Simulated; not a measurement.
## TiC (model cell, started as layered BN type): heat capacity C_V against temperature, fitted and tested on a withheld row

System: TiC (model cell, started as layered BN type), 2 Ti and 2 C in the cell, space group P6_3/mmc. Cell as run: a = 3.615, b = 3.615, c = 4.287 Å, angles 90.0, 90.0, 120.0°, 4 atoms. From the study “TiC (model cell, started as layered BN type): from the cell to its phonons”.

Method: DFT PBE, scalar-relativistic, plane waves, PAW. Settings shared by all rows: cutoff 420 eV, 15×15×12 k-mesh, 3×3×4 q-mesh, Methfessel-Paxton occupations, smearing width 0.2 eV. The program's warnings: phonon interpolation lacks quadrupole term. The starting cell was built on a prototype and not taken from a measurement, so the phase need not exist. These are harmonic frequencies at zero temperature: anharmonic shifts, linewidths and thermal expansion are left out.

Harmonic thermodynamic functions per atom, from the density of states. Interpolated from a 3×3×4 q mesh.

Results; the value marked ? is withheld:

| temperature (K) | heat capacity C_V (J/mol-atom/K) |
| --- | --- |
| 0 | 0.00 |
| 50 | 0.93 |
| 100 | 4.47 |
| 200 | 12.41 |
| 300 | 17.45 |
| 400 | 20.16 |
| 500 | 21.68 |
| 600 | 22.60 |
| 700 | 23.18 |
| 800 | ? |
| 900 | 23.85 |
| 1000 | 24.05 |

Fit the rows given and predict the heat capacity C_V at temperature = 800 K.

**Law.** At high temperature the harmonic heat capacity approaches 3R as C_V = 3R (1 − Θ²/20T²), a straight line in 1/T², with Θ the second-moment Debye temperature. Only rows above 0.85 × 3R are used. In symbols, C_V = c0 + c1 (10⁴/T²), with heat capacity C_V in J/mol-atom/K.

**Fit.** Least squares on 5 rows: the means are 0.0221064 for 10⁴/T² and 23.072 for the value; the sums about the means are Sxx = 5.9706e-4 and Sxy = -0.047202. So c1 = Sxy/Sxx = -79.0569 and c0 = 23.072 − c1 × 0.0221064 = 24.8197.

| temperature (K) | 10⁴/T² | computed | fit | computed − fit |
| --- | --- | --- | --- | --- |
| 500 | 0.04 | 21.68 | 21.657 | 0.023 |
| 600 | 0.027778 | 22.60 | 22.624 | -0.024 |
| 700 | 0.020408 | 23.18 | 23.206 | -0.026 |
| 900 | 0.012346 | 23.85 | 23.844 | 0.006 |
| 1000 | 0.01 | 24.05 | 24.029 | 0.021 |

The intercept, 24.82, stands against 3R = 24.94 J/(mol K). From the slope, Θ = √(−20 × 10⁴ c1 / c0) = 798 K. The 1/T⁴ term that the line leaves out flattens the slope, so this Θ is somewhat low.

**Prediction.** At temperature = 800 K, 10⁴/T² = 0.015625, so the law predicts 23.584 J/mol-atom/K. The computed value is 23.58 J/mol-atom/K, within one unit of its last digit of the prediction. The row lies between fitted rows, so this is an interpolation. The miss is of the size of the rounding of the printed values.

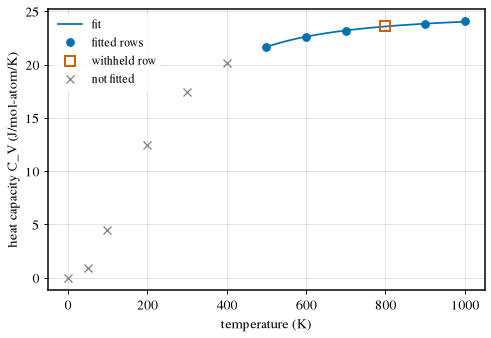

The rows, the fitted law and the withheld row.

Cost of the run (DFPT phonons, PBE, TiC, 4 atoms, k-mesh 15×15×12, cutoff 420 eV, q-mesh 3×3×4): 16 min of wall time on 4 threads of Intel Xeon 6975P-C (Granite Rapids), shared host.

[Hosts, paths, dates, database ids (printed as entryN), source tags and the programs' standing remarks are cut or masked in the printed files.]
